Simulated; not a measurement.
**Single-point calculation of C20H4CoF8N4**

System: C20H4CoF8N4 (Co octafluoroporphyrin), multiplicity 2.
Method: UKS PBE0/6-31G.

The geometry comes from this level: PBE-D4/def2-SVP.

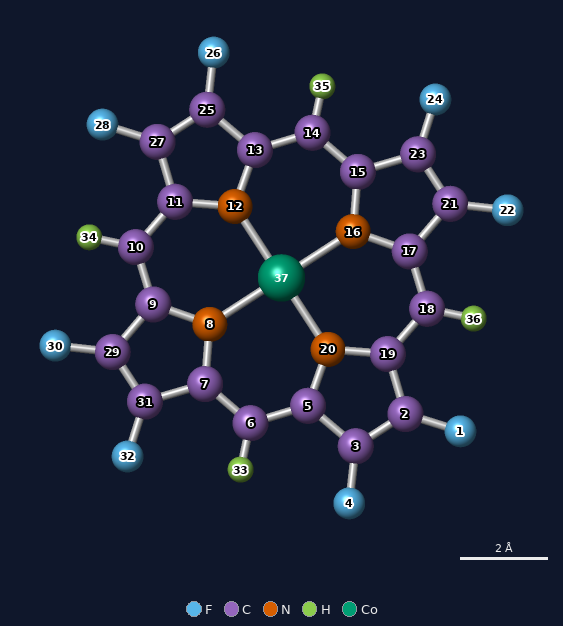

*The structure as given in the input (ball-and-stick view, seen on its broad side; atoms are numbered from 1 in the order of the input). Sticks mark near contacts.*

Bond lengths as drawn: Co–N 1.97 Å, C–C 1.37 to 1.45 Å, C–F 1.33 Å, C–H 1.10 Å and C–N 1.38 Å.

## Outcome

```csv
quantity,value
outcome,refused by the program
hardware,"2 CPU threads, shared host"
```

## What went wrong

This input holds a deliberate fault: periodic. The program refused the input: “YAML parse error: error: line 2 column 3: crystal: missing field `lattice` (a structure is typed as `lattice` and `atoms`, a molecule's as `atoms` in Å alone, or read from a run's directory, `checkpoint`) --> <input>:2:3 | 1 | crystal: 2 | periodic: [true, true, true] | ^ crystal: missing field `lattice` (a structure …”

## Input file
```yaml
crystal:
  periodic: [true, true, true]
  atoms:
    - {symbol: F, position_ang: [-2.538193, 4.821056, 0.008429]}
    - {symbol: C, position_ang: [-1.505487, 3.981438, 0.005663]}
    - {symbol: C, position_ang: [-0.164961, 4.252731, -0.000971]}
    - {symbol: F, position_ang: [0.460099, 5.427770, -0.005640]}
    - {symbol: C, position_ang: [0.515795, 2.977644, -0.001621]}
    - {symbol: C, position_ang: [1.897069, 2.863410, -0.005214]}
    - {symbol: C, position_ang: [2.539460, 1.635291, -0.002223]}
    - {symbol: N, position_ang: [1.931627, 0.391748, 0.002556]}
    - {symbol: C, position_ang: [2.975327, -0.517443, 0.004522]}
    - {symbol: C, position_ang: [2.861265, -1.898786, 0.006223]}
    - {symbol: C, position_ang: [1.633041, -2.541065, 0.005190]}
    - {symbol: N, position_ang: [0.389554, -1.933031, 0.004046]}
    - {symbol: C, position_ang: [-0.519767, -2.976581, 0.001720]}
    - {symbol: C, position_ang: [-1.901056, -2.862416, 0.000835]}
    - {symbol: C, position_ang: [-2.543506, -1.634332, 0.002691]}
    - {symbol: N, position_ang: [-1.935558, -0.390825, 0.005332]}
    - {symbol: C, position_ang: [-2.979263, 0.518402, 0.007236]}
    - {symbol: C, position_ang: [-2.865214, 1.899714, 0.009646]}
    - {symbol: C, position_ang: [-1.636977, 2.542017, 0.007631]}
    - {symbol: N, position_ang: [-0.393461, 1.934043, 0.003840]}
    - {symbol: C, position_ang: [-4.254207, -0.162553, 0.005600]}
    - {symbol: F, position_ang: [-5.429247, 0.462483, 0.006409]}
    - {symbol: C, position_ang: [-3.982933, -1.503084, 0.002587]}
    - {symbol: F, position_ang: [-4.822410, -2.535904, -0.000462]}
    - {symbol: C, position_ang: [0.160870, -4.251706, 0.001217]}
    - {symbol: F, position_ang: [-0.464294, -5.426703, -0.001086]}
    - {symbol: C, position_ang: [1.501428, -3.980479, 0.003764]}
    - {symbol: F, position_ang: [2.534131, -4.820092, 0.004084]}
    - {symbol: C, position_ang: [4.250244, 0.163605, 0.002133]}
    - {symbol: F, position_ang: [5.425380, -0.461250, 0.003404]}
    - {symbol: C, position_ang: [3.978876, 1.504113, -0.002623]}
    - {symbol: F, position_ang: [4.818263, 2.536993, -0.006576]}
    - {symbol: H, position_ang: [2.503602, 3.777766, -0.009841]}
    - {symbol: H, position_ang: [3.775677, -2.505269, 0.006581]}
    - {symbol: H, position_ang: [-2.507543, -3.776827, -0.001465]}
    - {symbol: H, position_ang: [-3.779639, 2.506257, 0.011242]}
    - {symbol: Co, position_ang: [-0.001893, 0.000466, 0.004243]}
basis:
  gaussian: {orbitals: 6-31G, fitting: {mean_field: cc-pVTZ-jkfit}, point_charges: [{charge: 0.50, position_ang: [9.583, -0.212, -0.968]}]}
magnetization: {spin_polarized: true, initial_magnetization: 1}
hamiltonian: {xc: {name: PBE0}}
scf: {omitted_lower_state_checks: [starts]}
output: {forces: true}
```

Launched with:
```bash
dft run in.yaml --threads 2 --pin off --events-out ev --progress --plain --max-ram 22528MiB --backend cuda --devices 0, --max-vram 18GiB
```

## Output
```
Error: YAML parse error: error: line 2 column 3: crystal: missing field `lattice` (a structure is typed as `lattice` and `atoms`, a molecule's as `atoms` in Å alone, or read from a run's directory, `checkpoint`)
 --> <input>:2:3
  |
1 | crystal:
2 |   periodic: [true, true, true]
  |   ^ crystal: missing field `lattice` (a structure is typed as `lattice` and `atoms`, a molecule's as `atoms` in Å alone, or read from a run's directory, `checkpoint`)
3 |   atoms:
4 |     - {symbol: F, position_ang: [-2.538193, 4.821056, 0.008429]}
  |
```

Cost: the run behind this (37 atoms in its input) lasted 0.05 s of wall time on one NVIDIA H100 GPU, with 2 threads of AMD EPYC 7R13. The machine and GPU were shared, so the time is rough. The program was a development build.
